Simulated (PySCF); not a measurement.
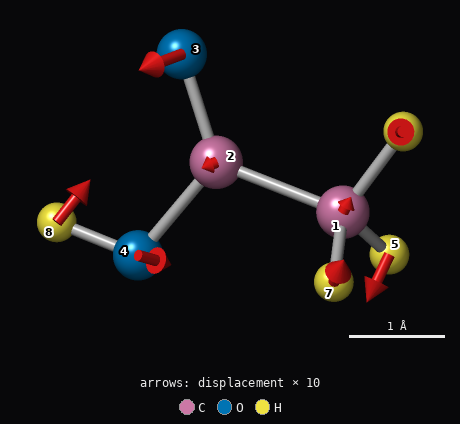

This is a relaxation of C2H4O2. The starting structure is drawn; red arrows show the displacements, magnified 10 times. The two geometries are superimposed by the best rigid fit.

A ball-and-stick model, seen at a tilt.

The start comes from GFN2-xTB. Its atoms were then displaced at random by about 0.01 Å.

The calculation used PBE0-D3(BJ)/def2-TZVP geometry optimisation, gas phase in PySCF. 

Question: What happened in the run?

Answer: An O atom moves most after the best rigid fit: 0.067 Å. By element the largest moves are O 0.067 Å, H 0.058 Å, C 0.019 Å. Near-neighbour distances that change, for instance: C–H 1.125 → 1.087 Å, C–H 1.074 → 1.091 Å, C–C 1.481 → 1.495 Å, H–O 0.954 → 0.967 Å. Among the angles between lasting bonds that change: C–O–H 111.5° → 106.4°. Over 6 geometry steps the energy falls by 1.48 kcal/mol.

Cost: the PBE0-D3(BJ)/def2-TZVP geometry optimisation behind this (8 atoms in its input) took 41 s of wall time on one thread of Arm Neoverse V2, with a peak memory of 0.6 GiB. The host was shared with other jobs, which can slow a run.
